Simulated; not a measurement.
# W: the cost of one run

Program: an electronic-structure code. Level of theory: DFT PBE, scalar-relativistic, plane waves, PAW. These are calculated values, not measurements.

3 further runs of the same task are left out: 3 set aside as unsound or not needed.

## (1) Starting point

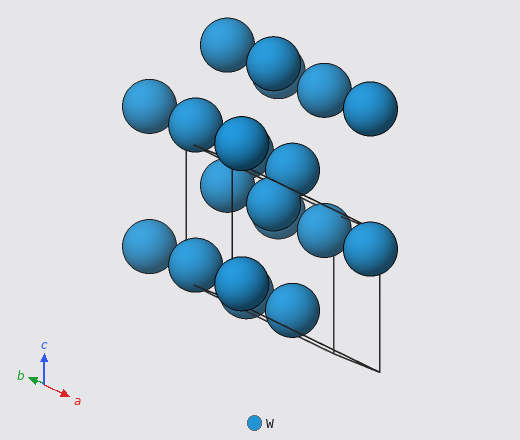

Start, viewed slightly off an axis; tungsten blue. 1×2×2 cells are drawn. The cell drawn here is the conventional one.

Coordinates:

```xyz
2
Lattice="2.7600 -1.7516 0.0000 2.7600 1.7516 0.0000 -2.0075 0.0000 3.8291" Properties=species:S:1:pos:R:3 pbc="T T T"
W     0.0461    0.0000    0.5859
W     3.4663    0.0000    3.2433
```

This is candidate A: O type (C2/m, No. 12).

(A quick probe on a coarse mesh, which set the mesh and smearing, is not shown.)

## (3) Coarse relaxation (candidate A)

input.yaml reads:

```yaml
crystal:
  lattice:
    - [2.7599812524, -1.7516149758, 0.0]
    - [2.7599812524, 1.7516149758, 0.0]
    - [-2.0075275074, 0.0, 3.8291253504]
  atoms:
    - { symbol: W, position: [0.064, 0.064, 0.153] }
    - { symbol: W, position: [0.936, 0.936, 0.847] }
basis:
  ecutwfc: 420
kpoints:
  mp_grid: { grid: [6, 6, 4] }
hamiltonian:
  xc: pbe
scf:
  occupations: { method: gaussian, width: 0.1 }
  lower_state_search: "off"
output:
  forces: true
  stress: true
  eigenvalues: true
relax:
  adjacent_minimum: "off"
  f_tol: 0.04
  max_steps: 70
  cell: { stress_tol: 0.4 }
```

Q: Estimate wall time and peak memory on 1 thread of an x86-64 CPU, shared host.

About 31 s, with a peak of 0.41 GiB.
